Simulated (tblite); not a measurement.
**CH₁₄NO₂PSi₂: molecular dynamics**

CH₁₄NO₂PSi₂, SMILES CN[SiH]([SiH3])P.O.O, computed with GFN1-xTB Langevin dynamics, gas phase (tblite 0.8.0).

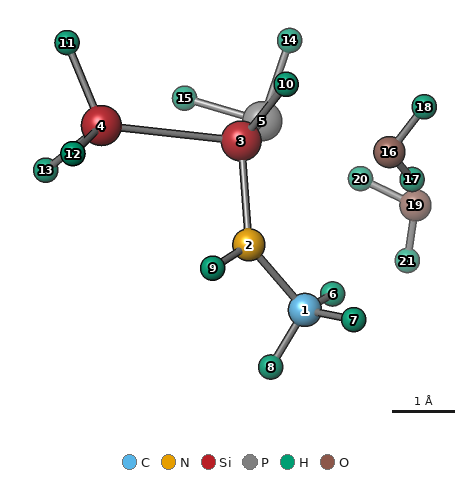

Fig. 1: The input geometry (ball-and-stick view, seen at a tilt; atoms are numbered from 1 in the order of the input).

### Summary

- outcome: finished
- mean temperature over the second half: 363 K
- trajectory: 21 frames kept, 1500 fs
- hardware: 1 CPU thread, shared host
- wall time: 27 s
- peak memory: 0.27 GiB

### Input file
```
{"job": {"kind": "md", "xc": "GFN1-xTB", "basis": "xTB", "temperature": 400.0, "steps": 3000}, "charge": 0, "multiplicity": 1, "parts": [{"atoms": "0-14", "charge": 0, "multiplicity": 1}, {"atoms": "15-17", "charge": 0, "multiplicity": 1}, {"atoms": "18-20", "charge": 0, "multiplicity": 1}]}
C      2.604614     0.493505    -0.072728
N      1.300778    -0.117563     0.212974
Si    -0.259223     0.536246     0.621140
Si    -1.550254    -1.275790    -0.135822
P     -0.675387     2.359599    -0.631598
H      2.473682     1.524920    -0.402145
H      3.245407     0.485488     0.814219
H      3.099274    -0.063544    -0.873112
H      1.432438    -1.122093     0.251230
H     -0.553146     0.702765     2.047059
H     -2.993076    -1.231490     0.118608
H     -1.206909    -2.614345     0.356081
H     -1.514916    -1.487452    -1.586249
H     -1.560551     2.982457     0.244088
H     -1.698431     1.922406    -1.478944
O      1.057379     2.386197     1.560474
H      1.512427     3.044093     1.000253
H      0.744383     2.835408     2.345709
O      1.648988     4.158712    -0.418820
H      0.817943     3.713275    -0.747495
H      2.306019     4.019310    -1.103310
```

The first line tells a small driver script what to run in tblite; the rest is the geometry in Å.

Command:
```bash
OMP_NUM_THREADS=1 python <driver script> task.json out
```

### What the program printed
```
t/fs     T/K      E/eV
    0.0   458.5   -779.53518
   75.0   364.3   -778.76976
  150.0   428.8   -778.74626
  225.0   475.1   -778.52721
  300.0   399.9   -778.33407
  375.0   306.9   -778.62151
  450.0   491.2   -778.57921
  525.0   341.8   -778.11164
  600.0   384.5   -778.64116
  675.0   286.0   -778.37837
  750.0   370.5   -778.54732
  825.0   350.1   -778.53088
  900.0   391.4   -778.43623
  975.0   366.5   -778.69002
 1050.0   353.7   -778.33768
 1125.0   328.3   -778.39860
 1200.0   437.9   -778.45968
 1275.0   380.7   -778.62929
 1350.0   382.9   -778.79249
 1425.0   332.4   -778.63478
 1500.0   295.3   -778.15655
```

### Trajectory as extended XYZ (Å, eV, eV/Å), 5 of the 21 frames kept, from step=0 to step=3000
```
21
Properties=species:S:1:pos:R:3:forces:R:3 step=0 time_fs=0.0 energy=-779.53518 temperature=458.5
C     2.1174   -0.6137   -0.1738    0.0090   0.0040   0.0000
N     0.8136   -1.2248    0.1119    0.0030   0.0010  -0.0030
Si   -0.7464   -0.5710    0.5201   -0.0090  -0.0100  -0.0040
Si   -2.0375   -2.3830   -0.2369   -0.0040  -0.0020   0.0110
P    -1.1626    1.2524   -0.7326   -0.0050   0.0050   0.0070
H     1.9865    0.4177   -0.5032   -0.0040   0.0070   0.0030
H     2.7582   -0.6218    0.7132    0.0060  -0.0020   0.0050
H     2.6121   -1.1708   -0.9741    0.0090  -0.0040   0.0020
H     0.9452   -2.2293    0.1502   -0.0040  -0.0010  -0.0050
H    -1.0404   -0.4045    1.9460   -0.0030  -0.0070   0.0010
H    -3.4803   -2.3387    0.0176   -0.0020  -0.0060  -0.0010
H    -1.6941   -3.7216    0.2551   -0.0020   0.0070   0.0040
H    -2.0021   -2.5947   -1.6873    0.0020   0.0010  -0.0050
H    -2.0478    1.8752    0.1431   -0.0030   0.0050  -0.0020
H    -2.1856    0.8152   -1.5800    0.0010   0.0040   0.0020
O     0.5702    1.2790    1.4594    0.0080   0.0120   0.0050
H     1.0252    1.9368    0.8992    0.0020  -0.0060  -0.0070
H     0.2572    1.7282    2.2447   -0.0090  -0.0090  -0.0020
O     1.1618    3.0515   -0.5198    0.0030   0.0020  -0.0040
H     0.3307    2.6060   -0.8485    0.0020  -0.0030   0.0020
H     1.8188    2.9121   -1.2043    0.0010   0.0010  -0.0080
21
Properties=species:S:1:pos:R:3:forces:R:3 step=750 time_fs=375.0 energy=-778.62151 temperature=306.9
C     2.2527   -1.1338   -0.0240    0.0370  -0.4940  -2.6770
N     0.8621   -0.9655   -0.3534    0.3860  -1.0140  -0.6440
Si   -0.3636    0.1097    0.0880   -1.8910  -0.0930   0.5410
Si   -2.0808   -1.3053   -0.8736   -0.2800   0.2710   0.3410
P    -0.9517    2.0308   -1.0211    0.5810  -0.0280   0.0010
H     2.7962   -0.6953   -0.8373    0.8920   0.8440  -0.2790
H     2.5379   -0.8042    0.8858    0.7460   1.4670   2.9330
H     2.5256   -2.1533   -0.1085    0.0240  -1.5310   0.2240
H     0.7950   -1.6215   -1.1220   -0.7160   0.1500  -0.2100
H    -0.3650   -0.0559    1.5640   -0.2130   0.3390  -0.2500
H    -2.1440   -2.7846   -0.5703    0.1070   0.6610  -0.4380
H    -1.9663   -1.0480   -2.3473   -0.1310  -0.4690   0.4220
H    -3.5322   -0.9517   -0.6498    0.6000  -0.1240  -0.1260
H    -1.0722    2.7917    0.1242   -0.0360   0.3470   0.2160
H    -2.3359    1.8881   -1.1321   -0.0040  -0.2420   0.0420
O     1.3586    1.5332    0.8886   -0.3300   0.1830   0.3250
H     1.2700    2.3893    0.4505    0.2730   0.0250  -0.2700
H     1.1654    1.7060    1.8205    0.1280  -0.1990  -0.2720
O     1.8167    3.1525   -1.5045    1.5430  -1.1730   1.0240
H     1.0647    3.5027   -1.9156   -1.6850   0.6920  -0.9520
H     1.8943    2.2303   -1.7894   -0.0300   0.3870   0.0500
21
Properties=species:S:1:pos:R:3:forces:R:3 step=1500 time_fs=750.0 energy=-778.54732 temperature=370.5
C     2.1488   -0.3460   -0.2840    0.4850   2.7220   0.6240
N     0.7065   -0.3525    0.0459    1.2060  -0.5290  -0.1440
Si   -0.6168    0.6974   -0.3916   -0.3220  -0.3190   0.9620
Si   -1.7705   -0.8125   -1.7384   -0.9840  -0.0510  -0.4380
P     0.0113    2.4527   -1.5606    0.9370  -0.9890  -1.1980
H     2.5250    0.7601   -0.2423   -0.7010  -1.5820  -0.6650
H     2.8147   -0.7770    0.4740   -0.5870  -0.5990  -0.0180
H     2.2962   -0.7847   -1.2598    0.3900  -0.0640  -0.2540
H     0.5231   -1.3012    0.3199   -0.3730  -0.4030   0.1470
H    -1.3773    0.6566    0.8737    0.0280   0.4300  -0.0710
H    -3.3239   -0.8184   -2.0117    1.4890  -0.0780   0.1700
H    -1.4806   -2.1206   -1.1381   -0.2790  -0.1750  -0.2420
H    -1.1472   -0.8849   -3.0850   -0.3230  -0.1650   0.2170
H    -0.8824    3.3193   -1.1210   -1.1090   1.1420   0.6260
H    -0.8116    2.0615   -2.6450    0.3140   0.3930  -0.0380
O     0.6573    2.1264    1.0629    0.0350   0.6540  -0.8800
H     1.3520    2.6943    0.6501   -0.4540  -0.6070   1.0690
H     0.6187    1.9498    1.9993    0.5500   0.3460   0.0370
O     2.9719    3.4914   -0.7693    0.5340  -0.0210   0.7980
H     2.4033    3.2391   -1.4759   -1.3150  -0.0550  -0.9990
H     3.6988    2.8930   -0.9243    0.4820  -0.0490   0.2990
21
Properties=species:S:1:pos:R:3:forces:R:3 step=2250 time_fs=1125.0 energy=-778.39860 temperature=328.3
C     2.7201    0.2566   -1.0408   -1.8100   2.2430   0.1820
N     1.3866   -0.1337   -0.4520    1.5760   0.4760  -0.3940
Si   -0.1822    0.5267   -0.7864   -0.6370  -1.5650   0.4090
Si   -1.6769   -0.8714   -2.1611   -0.4620  -0.4920   0.0410
P     0.3297    2.3688   -1.8846   -0.0240   0.0310  -0.0490
H     3.3242   -0.5778   -1.0338    1.4230  -1.8820  -0.0510
H     2.5079    0.5461   -2.0771    0.5150   0.3630   0.2060
H     3.2301    1.0707   -0.4307   -0.7570  -0.7290  -0.8270
H     1.6901   -0.8778    0.1410   -0.7030  -0.5320   0.6450
H    -0.7340    0.1358    0.5485   -0.0100   0.7290  -0.2620
H    -2.6969   -0.2634   -3.0297    0.3220   0.4310  -0.1610
H    -2.7379   -1.8975   -1.7357    0.9080   0.4250   0.3220
H    -0.9721   -1.7319   -3.1321   -0.0200   0.1410   0.0340
H    -0.8329    2.9777   -1.4717   -0.3570   0.3720  -0.2600
H    -0.2085    1.9080   -3.1212    0.0500   0.2630   0.1970
O     0.3395    2.8446    0.7664   -0.0330  -1.2450  -0.2100
H     1.2848    2.8924    0.6575    0.6100  -0.0850  -0.0440
H     0.1007    3.7259    0.9673   -0.5090   1.1400   0.2290
O     2.2447    4.4188   -0.4429    0.5510   1.7250  -0.1810
H     2.2316    4.0989   -1.3719   -0.0300   0.4780   0.6610
H     2.5126    5.3981   -0.3805   -0.6020  -2.2880  -0.4860
21
Properties=species:S:1:pos:R:3:forces:R:3 step=3000 time_fs=1500.0 energy=-778.15655 temperature=295.3
C     2.3507   -0.2699   -0.3548   -1.6370  -1.6100  -4.0490
N     0.9835   -0.3355    0.1756    0.1830   2.2570  -1.8970
Si   -0.3871    0.5615   -0.4414    0.2310   1.4550   0.0370
Si   -1.7198   -1.2069   -1.1193    1.3880   0.8900  -0.4490
P     0.2899    2.2589   -1.9043   -1.1080  -1.0910  -0.0350
H     2.3359   -1.1348   -1.1884    0.7860   1.6800   1.5050
H     2.5817    0.6697   -0.8958   -0.3630  -0.3320   0.3230
H     3.1077   -0.4513    0.3236    1.2910  -0.4810   1.6740
H     0.9596   -0.8671    0.9726   -0.0370  -1.5270   2.1440
H    -0.8819    1.2760    0.7275   -0.2130   0.0300   0.1840
H    -2.9385   -0.9547   -1.8214   -0.4650  -0.2810  -0.2140
H    -1.8841   -1.9805    0.0653   -0.3010  -0.7240   0.2120
H    -0.7095   -1.8036   -2.0445   -0.6810  -0.3710   0.1710
H    -0.9870    2.8851   -2.0107    0.3600  -0.0160   0.4460
H    -0.1371    1.4881   -3.0154    0.4310   0.1040  -0.2950
O     1.2247    2.7591    0.4543   -0.4050   0.8880   1.3840
H     1.2369    3.6407    0.9168   -0.0630  -1.2500  -0.6200
H     1.8754    2.8300   -0.2360    0.6290  -0.0870  -0.0400
O     1.8227    4.9572   -0.5596    0.2620   0.4560   0.3250
H     2.1245    5.6698   -1.1167    0.0370   0.1510  -0.1810
H     1.4718    4.2582   -1.1100   -0.3240  -0.1400  -0.6250
```

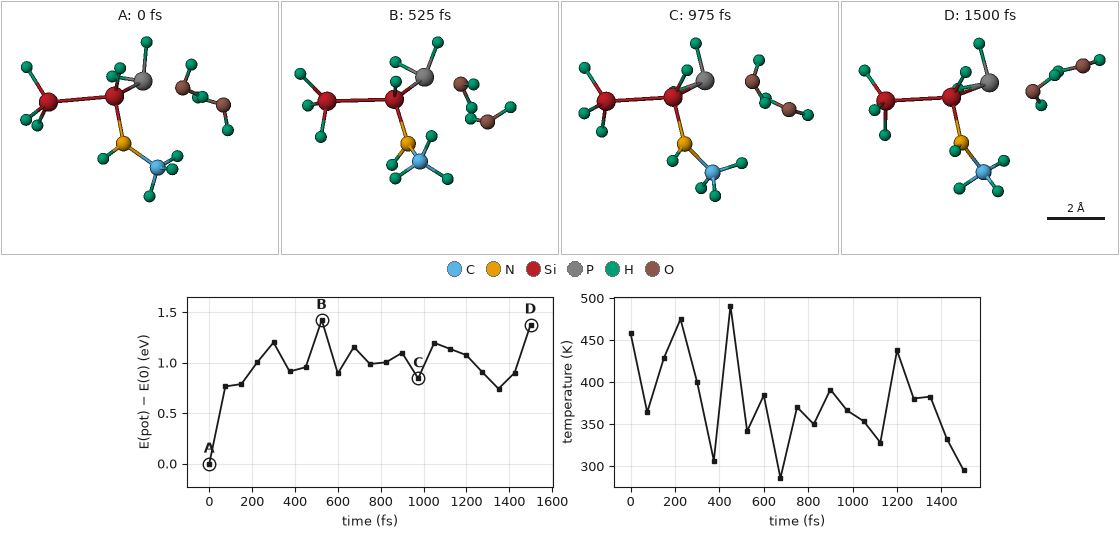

Fig. 2: Frames of the molecular dynamics (ball-and-stick, seen at a tilt) above the curves, on which the letters mark them. The trajectory kept here has 21 frames over 1500 fs. The temperature starts at 458 K, ranges from 286 to 491 K and averages 363 K over the second half. The potential energy ends 1.379 eV above its first value. After an unweighted best fit of the last frame on the first, the root-mean-square displacement is 1.21 Å, and H6 has moved furthest (2.55 Å).

Hardware: one thread of AMD EPYC 9R05. The machine was shared with other jobs.
